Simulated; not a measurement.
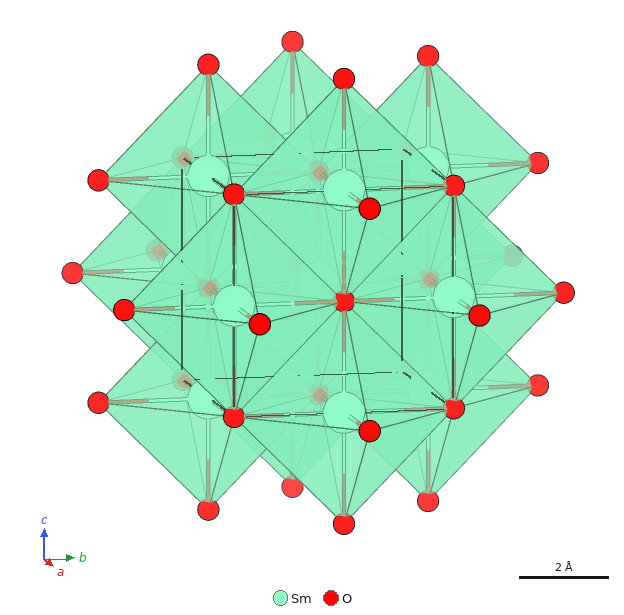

The crystal in a polyhedral representation, seen slightly off an axis. The box is the conventional unit cell; atoms on or close to its faces, edges and corners are drawn wherever they repeat. Some atoms of the next cells are drawn as well.

Bonds shown: O–Sm up to 3.21 Å (cut-off distances).

The composition is SmO.

**Give the prototype.**

Rock salt (NaCl type).

**To which atoms is each Sm bonded?**

Each Sm has six O in an octahedral arrangement at about 2.5 Å.

**Name the polyhedra and say how they connect.**

The polyhedra are SmO6 octahedra; they share corners and edges.

Origin of the cell: a structure type known for this compound. The cell was then strained or its atoms displaced on purpose. It was set up as input for a calculation with the program.

The r2SCAN single point behind this (2 atoms in its input) was stopped at its time limit after 5.3 min of wall time on 2 threads (processor not recorded). The program was a development build.
